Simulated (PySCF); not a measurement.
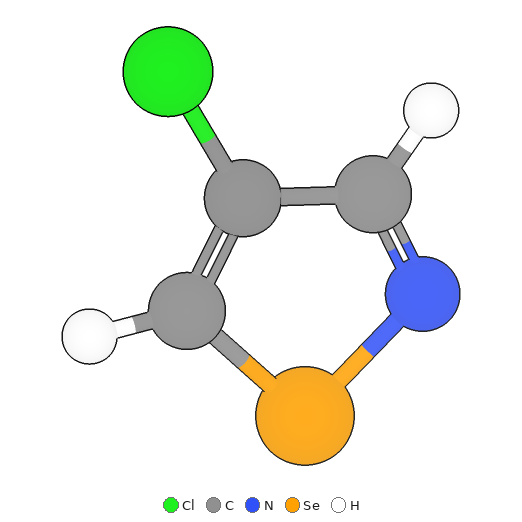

Source: calculation with PySCF.

A ball-and-stick model of a molecule. Multiple sticks mark multiple bonds (one Kekulé form).

Which formula does it have?

Answer. C3H2ClNSe, 8 atoms: 3 carbon, 2 hydrogen, 1 chlorine, 1 nitrogen and 1 selenium.

How many bonds of each kind are drawn?

Answer. 2 C–C, 2 C–H, 1 C–Cl, 1 C–N, 1 N–Se, 1 C–Se.

Give the symmetry (Schoenflies symbol).

Answer. Cs.

Write the SMILES.

Answer. Clc1cn[se]c1

How many atoms are distinct by symmetry?

Answer. 8: 1 Cl, 1 C, 1 C, 1 N, 1 Se, 1 C, 1 H, 1 H.

The PBE0-D3(BJ)/def2-SVP geometry optimisation behind this (8 atoms in its input) took 36 s (wall time) on one thread (processor not recorded).
